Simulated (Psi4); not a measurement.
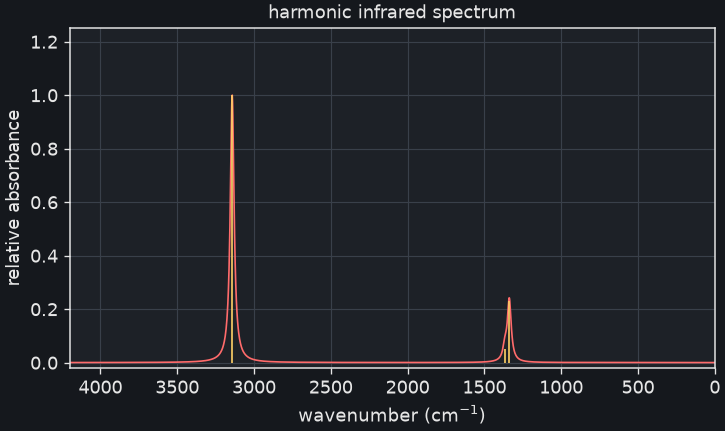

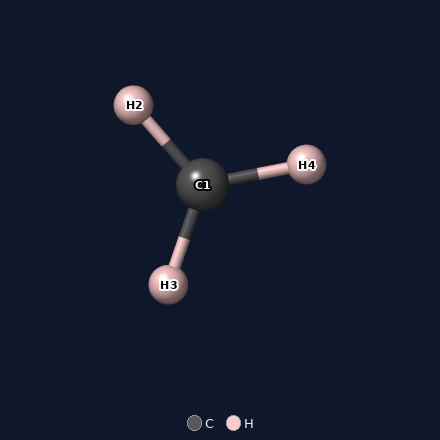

Infrared spectrum of CH₃⁺, SMILES [CH3+]. Unscaled harmonic wavenumbers and double-harmonic intensities, BLYP/def2-SVP (dispersion D4) with Psi4, at a geometry relaxed at this level, isolated molecule. Modes within 2 cm⁻¹ of each other count as one line, with their intensities summed. Lorentzian lines of 30 cm⁻¹ full width. Close modes add up in the curve.

**List the modes.**

| cm⁻¹ | km/mol |
| --- | --- |
| 1338.0 (×2) | 42.0 |
| 1366.1 | 8.9 |
| 2935.0 | 0.0 |
| 3142.4 (×2) | 181.5 |

Note: double-zeta basis.

Cost: the Psi4 run behind this (4 atoms in its input) needed 20 s on one thread of Intel Xeon 6975P-C (Granite Rapids). Launch command: `psi4 calc.dat calc.out -n 1`. The host was shared, so the time is rough.
